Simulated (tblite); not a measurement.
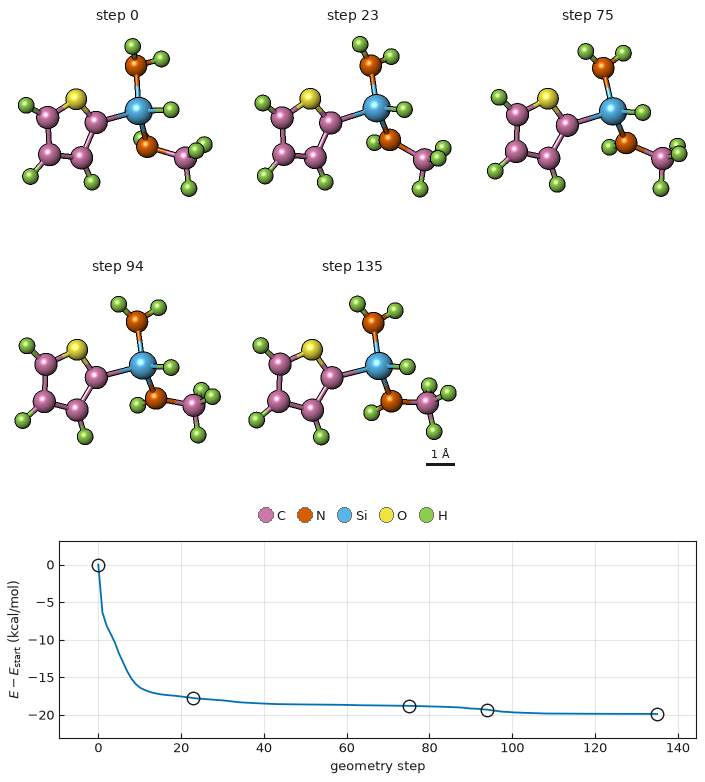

Frames of a relaxation of C$_{5}$H$_{10}$N$_{2}$OSi, marked on the history of the run. The picture is a ball-and-stick view, seen at a tilt.

Computed with GFN2-xTB geometry optimisation, gas phase (tblite). 

### Describe the path.

The largest move after the best rigid fit is that of an H atom, 1.19 Å. By element the largest moves are H 1.19 Å, N 0.53 Å, C 0.51 Å, Si 0.37 Å, O 0.13 Å. Some distances before and after: H–N 1.075 → 1.008 Å, N–Si 1.795 → 1.730 Å, N–Si 1.767 → 1.717 Å, C–O 1.307 → 1.354 Å. Among the angles between lasting bonds that change: C–N–Si 107.7° → 122.9°, Si–C–C 122.6° → 133.6°, Si–N–H 107.5° → 118.5°. Among other motions, torsion angles change about C–N by about 25°. The energy falls by 19.9 kcal/mol in 135 geometry steps. From step 0 to 23: N and H atoms move most (0.39 Å), energy −17.8 kcal/mol. From step 23 to 75: an H atom moves most (0.43 Å), energy −1.04 kcal/mol. From step 75 to 94: an H atom moves most (0.39 Å), energy −0.51 kcal/mol. From step 94 to 135: an H atom moves most (0.42 Å), energy −0.57 kcal/mol.

| step | E − E(0), kcal/mol |
| --- | --- |
| 0 | 0.00 |
| 1 | -6.35 |
| 2 | -8.12 |
| 3 | -9.21 |
| 4 | -10.36 |
| 5 | -11.83 |
| 6 | -13.02 |
| 7 | -14.21 |
| 8 | -15.16 |
| 9 | -15.87 |
| 10 | -16.35 |
| 17 | -17.38 |
| 23 | -17.76 |
| 30 | -18.07 |
| 36 | -18.38 |
| 43 | -18.57 |
| 49 | -18.61 |
| 56 | -18.63 |
| 63 | -18.72 |
| 69 | -18.75 |
| 76 | -18.81 |
| 82 | -18.90 |
| 89 | -19.10 |
| 96 | -19.45 |
| 102 | -19.71 |
| 109 | -19.82 |
| 115 | -19.85 |
| 122 | -19.86 |
| 128 | -19.87 |
| 135 | -19.88 |

Run time: the GFN2-xTB geometry optimisation behind this (19 atoms in its input) needed 1.8 s of wall time on one thread of Arm Neoverse N1, with a peak memory of 0.18 GiB. The host was shared with other jobs.
